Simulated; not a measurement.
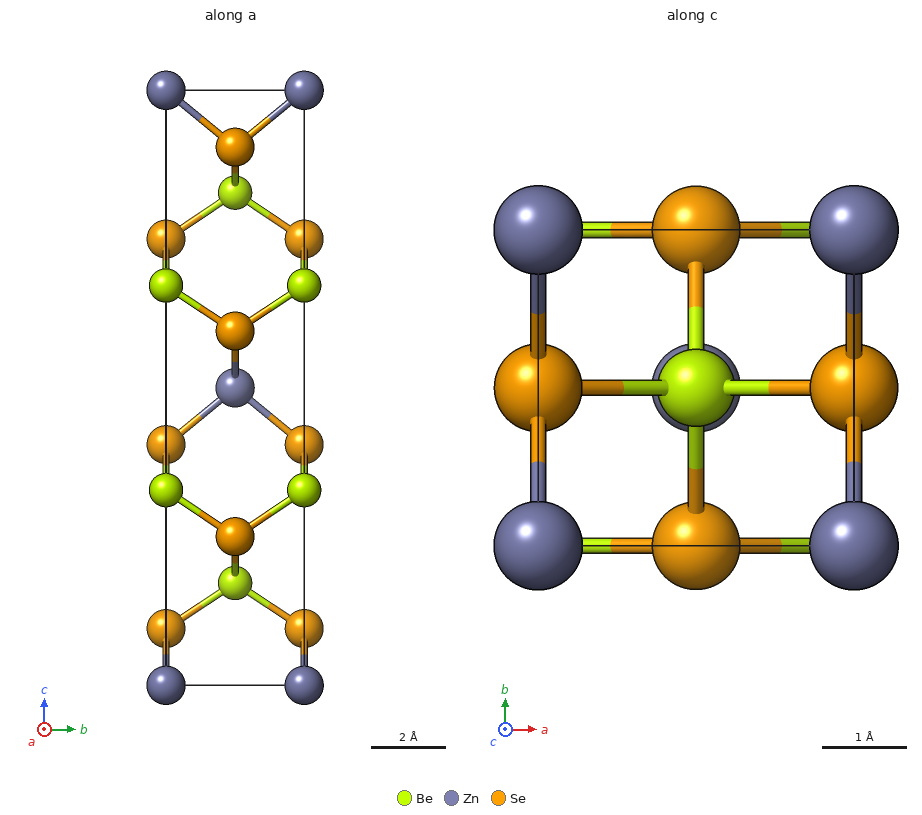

This ball-and-stick model is shown along the a axis and along the c axis. The frame is the conventional unit cell; atoms at its boundary are shown with their periodic copies.

Be$_{2}$ZnSe$_{3}$, space group I-4m2 (No. 119), a = 3.77 Å, b = 3.77 Å, c = 16.26 Å, α = 90.00°, β = 90.00°, γ = 90.00°.

All computed values are from DFT r2SCAN, scalar-relativistic, plane waves, PAW. Settings: 500 eV cutoff, k-points about 0.29 Å⁻¹ apart, Gaussian smearing of 0.02 eV, no spin polarisation.

What is the band gap, if any?

An insulator at this level, with a gap of 3.11 eV on the k-mesh (the true edges may lie between mesh points, so the gap can be somewhat smaller).

The structure was taken from a structure type filled with these elements by a generator (whether the compound takes this form wasn't checked). Earlier steps of the study may have refined or changed the cell and positions. It was run through an electronic-structure code as a DFT input.

Cost: the run behind this (6 atoms in its input, 3 SCF iterations) took 16 s on 4 threads of Arm Neoverse V2, with a peak memory of 0.73 GiB. The host was shared with other jobs. The program was a development build.
